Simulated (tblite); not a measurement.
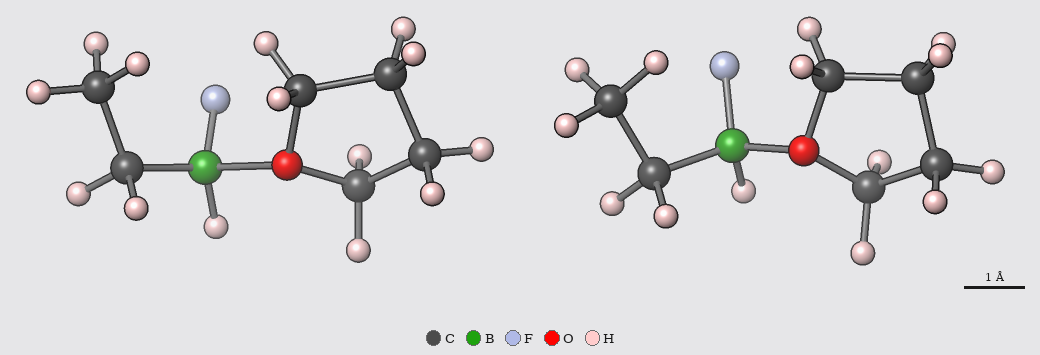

Two geometries of C6H14BFO, drawn at one scale. One is the start of a relaxation, the other its converged end. The picture is a ball-and-stick view, seen at a tilt.

Computed with tblite 0.8.0, GFN2-xTB geometry optimisation, gas phase. 

Which geometry has the lower energy?

The left one is the relaxed one. After 137 geometry steps the energy has fallen by 0.971 eV. The largest move after the best rigid fit is that of an H atom, 0.78 Å. Largest moves by element: H 0.78 Å, F 0.69 Å, B 0.42 Å, C 0.36 Å, O 0.25 Å. Some distances before and after: B–O 1.472 → 1.697 Å, B–F 1.464 → 1.381 Å, C–O 1.385 → 1.438 Å, B–C 1.573 → 1.620 Å. Among the angles between lasting bonds that change: F–B–O 111.1° → 101.7°, C–B–H 107.0° → 115.6°, C–C–B 109.8° → 116.9°. Among other motions, torsion angles change about B–O by about 30°, C–C by about 30°.

Cost: the GFN2-xTB geometry optimisation behind this (23 atoms in its input) took 1.8 s (wall time) on one thread of Arm Neoverse N1, with a peak memory of 0.18 GiB. The host was shared with other jobs.
